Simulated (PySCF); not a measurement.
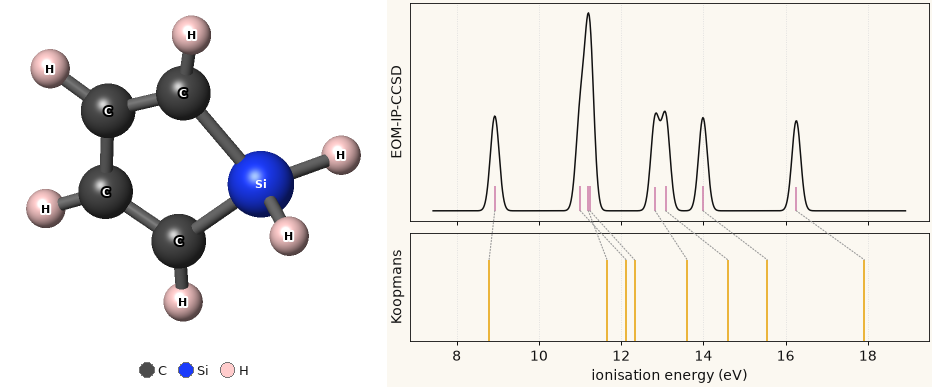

Valence photoelectron lines of C₄H₆Si (silole), SMILES C1=C[SiH2]C=C1: vertical EOM-IP-CCSD/aug-cc-pVDZ (frozen core, PySCF, at a PBE0-D3(BJ)/def2-SVP geometry (no frequency check); 8 lines, one for each of the 8 highest orbitals, so a line of a deeper orbital can be missing among them) above, Hartree-Fock orbital energies with the sign turned below, non-relativistic; dotted lines join each line to its leading orbital. Stick heights are one-hole weights (summed over degenerate lines), not cross-sections; Gaussian width 0.25 eV.

> What is the first vertical ionisation energy, and how far is Koopmans' value off?

8.93 eV from the HOMO; Koopmans gives 8.79 eV, 0.14 eV too low.

> List the lines.

```tsv
hole	EOM-IP-CCSD (eV)	Koopmans (eV)	one-hole weight
HOMO	8.93	8.79	0.96
HOMO-2	11.01	12.12	0.95
HOMO-1	11.20	11.66	0.95
HOMO-3	11.24	12.33	0.95
HOMO-4	12.83	13.61	0.92
HOMO-5	13.08	14.59	0.94
HOMO-6	13.99	15.55	0.94
HOMO-7	16.26	17.92	0.91
```

Known limits of this run: small basis, so the lines can lie some tenths of an eV too low.

Cost: the PySCF run behind this (11 atoms in its input) needed 3.6 min of wall time on one thread (processor not recorded).
